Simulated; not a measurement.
# Ca2C (model cell, started as antifluorite), mode at q = (0, -0.5, -0.5) of 59.7i cm⁻¹, pattern of space group no. 137: energy from the parent against largest atomic shift, fitted and tested on a withheld row

System: Ca2C (model cell, started as antifluorite), mode at q = (0, -0.5, -0.5) of 59.7i cm⁻¹, pattern of space group no. 137, 2 C and 4 Ca in the cell. Cell as run: a = 4.388, b = 4.388, c = 6.205 Å, angles 90.0, 90.0, 90.0°, 6 atoms. From the study “Ca2C (model cell, started as antifluorite): a soft mode frozen in”.

Method: DFT PBEsol, scalar-relativistic, plane waves, PAW. Settings shared by all rows: cutoff 420 eV, Gaussian occupations, smearing width 0.01 eV. Each path keeps the symmetry of its pattern, so a lower phase may lie along a pattern not tried. A phonon run warned that its eigensolver left some bands unconverged in a pass. The starting cell was built on a prototype and not taken from a measurement, so the phase need not exist.

The table, with one value held back:

```tsv
largest atomic shift (Å)	energy from the parent (meV/atom)
0	0.00
0.04	-0.28
0.08	-1.07
0.14	?
0.22	-5.75
0.32	-6.17
0.45	7.55
```

Choose a law, fit it, and give the withheld energy from the parent (largest atomic shift = 0.14 Å).

**Law.** Measured from the parent, where it is zero, the energy is expanded in even powers of the amplitude, as for a mode whose two signs are alike. In symbols, E = c2 u² + c4 u⁴ + c6 u⁶, with energy from the parent in meV/atom.

**Fit.** Least squares on 5 rows gives c2 = -174.821, c4 = 1191.86 and c6 = -713.238.

```tsv
largest atomic shift (Å)	computed	fit	computed − fit
0.04	-0.28	-0.277	-0.003
0.08	-1.07	-1.070	0.000
0.22	-5.75	-5.750	0.000
0.32	-6.17	-6.170	0.000
0.45	7.55	7.550	0.000
```

The quadratic term is negative, so the parent is unstable along this mode; the fit's minimum lies at u = 0.281 Å, 6.72 meV/atom down.

**Prediction.** At largest atomic shift = 0.14 Å the law predicts -2.974 meV/atom. The computed value is -2.97 meV/atom, within one unit of its last digit of the prediction. The row lies between fitted rows, so this is an interpolation. The miss is of the size of the rounding of the printed values.

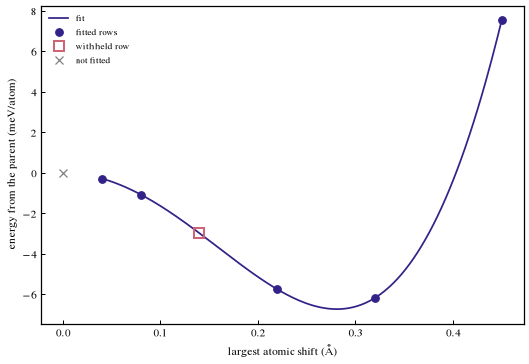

The rows, the fitted law and the withheld row.

Measured cost of this study's runs, whether or not they are used above (PBEsol, Ca2C, cutoff 420 eV), all on 4 threads of Arm Neoverse V2, shared host:

| run | atoms | k-mesh | q-mesh | runs | wall time |
| --- | --- | --- | --- | --- | --- |
| SCF | 3 | 6×6×6 | – | 1 | 0.78 s |
| cell relaxation | 3 | 6×6×6 | – | 1 | 1.9 s |
| cell relaxation | 3 | 10×10×10 | – | 1 | 2.9 s |
| cell relaxation | 3 | 12×12×12 | – | 1 | 1.8 s |
| DFPT phonons | 3 | 12×12×12 | – | 1 | 8.8 s |
| DFPT phonons | 3 | 12×12×12 | 4×4×4 | 1 | 5 min |
| SCF | 6 | 8×8×6 | – | 7 | 2.7 to 3 s each |

[Logs are printed without paths, hosts, clocks, repeated set-up lines and the standing remarks that a program may print on its own settings, such as how far it seeks lower states.]

[Hosts, paths, dates, database ids (printed as entryN), source tags and the programs' standing remarks are cut or masked in the printed files.]
